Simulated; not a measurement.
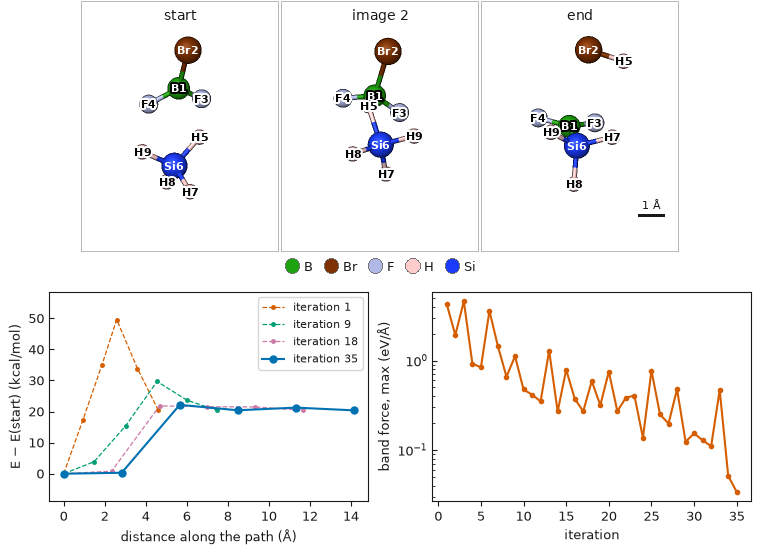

A nudged-elastic-band calculation for BSiH4BrF2, made up of BBrF2 and SiH4. Images are numbered from 0 (start) to 5 (end). The plot follows the band through its iterations. The picture is a ball-and-stick view, seen from a free direction.

The calculation used an electronic-structure code, RKS B3LYP-D4/def2-SVP. Set-up: 4 movable images; no climbing image; force threshold 0.05 eV/Å; iteration limit 60; starting path through a guess of the saddle point.

### Did the band converge, and can the barrier be trusted?

The run is converged, with reservations. The band converged in 35 iterations. The largest component of the band force went from 4.2 to 0.034 eV/Å. No image climbed, so unless symmetry puts the highest image on the saddle point, the true maximum along this path can be higher. The first iteration put the highest image at 49.6 kcal/mol. The highest point, image 2, lies 22.2 kcal/mol above the start and 1.8 kcal/mol above the end; the end is at +20.4 kcal/mol relative to the start. The profile has 2 maxima (images 2, 4) with a dip at image 3 (+20.4 kcal/mol), so the process runs in steps.

Limits of the set-up: the start holds two separate molecules, 2.8 Å apart at their closest, whose relative position is a soft coordinate.

Timing: the B3LYP-D4/def2-SVP path search behind this (9 atoms in its input) took 8.1 min on 2 threads of Arm Neoverse V1, with a peak memory of 0.28 GiB. The command was `dft run input.yaml --threads 2 --pin off --max-ram 3072MiB --backend cpu --events-out ev --progress --plain --runs-dir out`. The host was shared, so the time is rough. The program was a development build.
